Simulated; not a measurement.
Ligand exchange: C3H7FSn + CH2O2 → C3H8OSn + CHFO

Species: C3H7FSn `C[CH](C)[Sn][F]`, singlet; CH2O2 (formic acid) `O=CO`, singlet; C3H8OSn `C[CH](C)[Sn][OH]`, singlet; CHFO (formyl fluoride) `O=CF`, singlet. The partners trade F for OH: Sn–F and C–OH bonds give way to Sn–OH and C–F.

Shapes, held fixed at every level: PBE0-D4/def2-TZVP. Flexible molecules stand in one conformer, not always the lowest. Programs: an electronic-structure code. The zero-point and thermal change to 298 K, harmonic and unscaled (PBE0-D4/def2-TZVP), is -3.7 kJ/mol.

```
               level                   kind  ΔH(298 K) (kJ/mol)  less CCSD(T)/def2-TZVPP
         HF/def2-SVP           Hartree–Fock               +83.3                    +24.1
       HF/def2-TZVPP           Hartree–Fock               +75.0                    +15.8
r2SCAN-D4/def2-TZVPP               meta-GGA               +66.5                     +7.3
 B3LYP-D4/def2-TZVPP          global hybrid               +66.6                     +7.4
 BHLYP-D4/def2-TZVPP          global hybrid               +70.5                    +11.3
   B2PLYP/def2-TZVPP          double hybrid               +65.3                     +6.1
       CCSD/def2-SVP  coupled cluster or CI               +70.0                    +10.8
  CCSD(T)/def2-TZVPP  coupled cluster or CI               +59.2                      0.0
```

The highest level, CCSD(T)/def2-TZVPP, gives ΔH(298 K) = +59.2 kJ/mol; the levels span +59.2 to +83.3. The column of differences is taken from that level and isn't an error. No measured value is set beside it here. For atoms past krypton def2 sets carry core potentials with scalar relativity. Outer-core shells of Sn are correlated, in sets that cover them unevenly. CCSD(T)/def2-TZVPP lies outside the range of all other levels here, so it shouldn't be taken on trust.

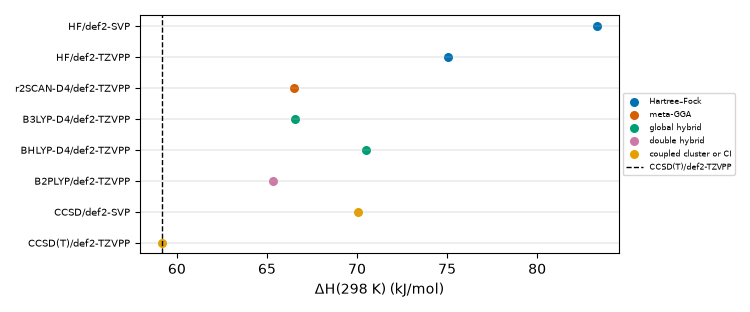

The values of the table, level by level.

Cost: 28 timed runs behind this (inputs of 4 to 13 atoms) took 0.3 s to 6.8 min of wall time each (median 4.3 s), on 2 to 8 threads of various AMD EPYC and Arm Neoverse processors. Of these: BHLYP-D4/def2-TZVPP single point (4 runs), 0.45 to 3.7 s each; r2SCAN-D4/def2-TZVPP single point (4 runs), 1.1 to 6 s each; CCSD(T)/def2-SVP single point (4 runs), 0.3 to 12 s each; CCSD(T)/def2-TZVPP single point (4 runs), 1.4 s to 6.8 min each. This isn't a like-for-like benchmark. The hosts were shared with other jobs. The program was a development build.
